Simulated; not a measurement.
# 1T-VSe₂ monolayer: how its atoms lie

1T-VSe₂ monolayer; a = 3.285 Å in the plane. Cell and atoms were relaxed with PBE with D3(BJ) dispersion.

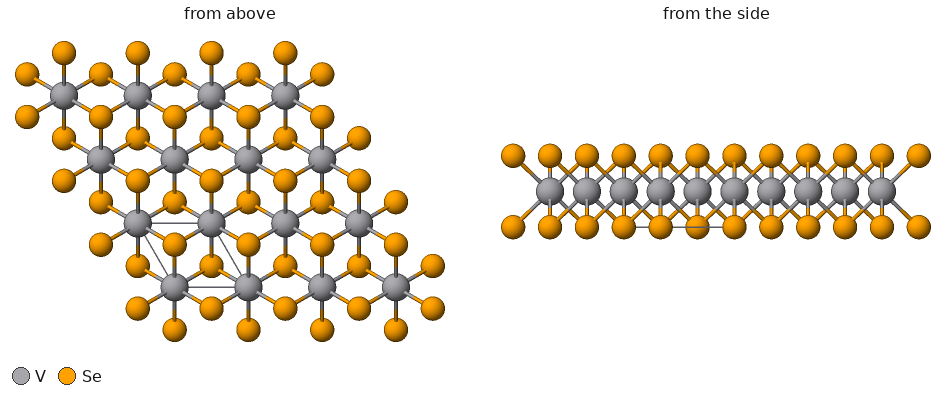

From bottom to top the planes hold Se, V, Se, and the layer measures 3.18 Å from the lowest to the highest nuclei. Each V has six Se neighbours, 2.47 Å away, at the corners of a distorted octahedron. Seen from above, the upper and lower neighbours of V show at different places, turned by about 60°, which tells the octahedron from a prism.

Run time: 54 s on 2 threads of Intel Xeon 6975P-C (Granite Rapids), shared host (cell relaxation, PBE-D3(BJ), spin-polarised, VSe2, 3 atoms, k-mesh 12×12×1, cutoff 420 eV).
